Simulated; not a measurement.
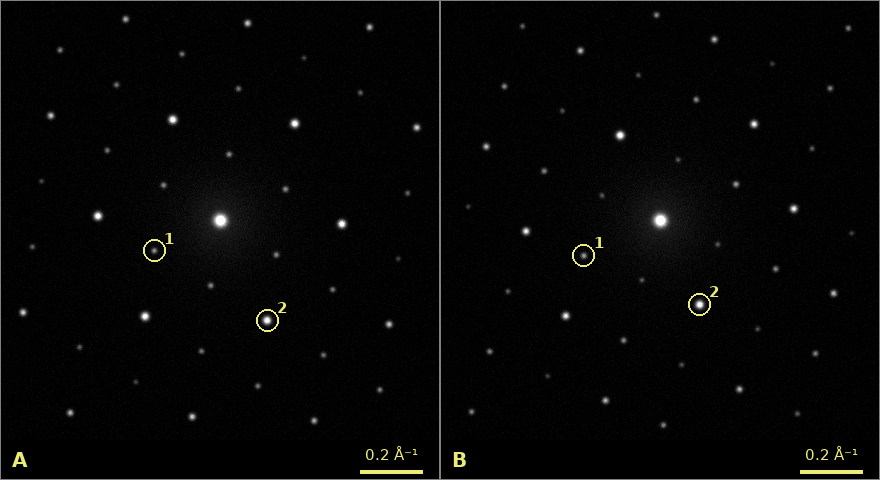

Kinematic electron diffraction patterns (120 kV, B = 0.5 Å², same scale) along [001] of the run's own cell, for the start and the end of one relaxation of NaH2 with DFT PBE, scalar-relativistic, plane waves, PAW. k mesh 8×8×8. The start is a generated model structure, and the relaxation ends in the nearest stationary point of its symmetry, not necessarily the ground state. Spot 1 is -1 1 0 and spot 2 is -1 -1 0 in both.

Start structure:

```
Na H
1.0
     2.77742   -4.24902    0.00000
     2.77742    4.24902    0.00000
     0.00000    0.00000    4.64958
Na H
2 4
Cartesian
  2.7774 -1.4545 1.1624
  2.7774 1.4545 3.4872
  0.3878 0.1216 1.1624
  5.1670 0.1216 1.1624
  0.3878 -0.1216 3.4872
  5.1670 -0.1216 3.4872
```

Question: Which pattern belongs to the start structure, and which to the relaxed one?

Answer: A is the start: its cell gives d(1) = 4.249 Å, d(2) = 2.777 Å and an angle of 90.0°. B is the relaxed structure, with d(1) = 3.666 Å (-13.7 %), d(2) = 3.293 Å (+18.6 %) and 90.0°.

Question: Name reflections whose intensity changes strongly on relaxation.

Answer: 2 -2 0 comes into sight; 2 -1 0 goes from 95 to 48 % of the strongest spot.

Question: Summarise the relaxation behind the change.

Answer: The volume changed by +1.1 % to 18.49 Å³ an atom; with the mean shift removed, the atoms moved by up to 0.29 Å relative to the cell; the space group stayed Cmcm (No. 63); the free energy fell by 5.5 meV an atom. Relaxed cell: a = 4.928 Å, b = 4.928 Å, c = 4.595 Å, α = 90.00°, β = 90.00°, γ = 96.14°.

Time and hardware: the PBE cell relaxation behind this (6 atoms in its input) took 4.3 min of wall time on one thread of Intel Xeon Platinum 8259CL (Skylake/Cascade Lake), with a peak memory of 0.52 GiB. Command: `dft run input.yaml --threads 1 --pin off --max-ram 2560MiB --backend cpu --events-out ev --progress --plain --runs-dir out`. The host was shared with other jobs. The program was a development build.
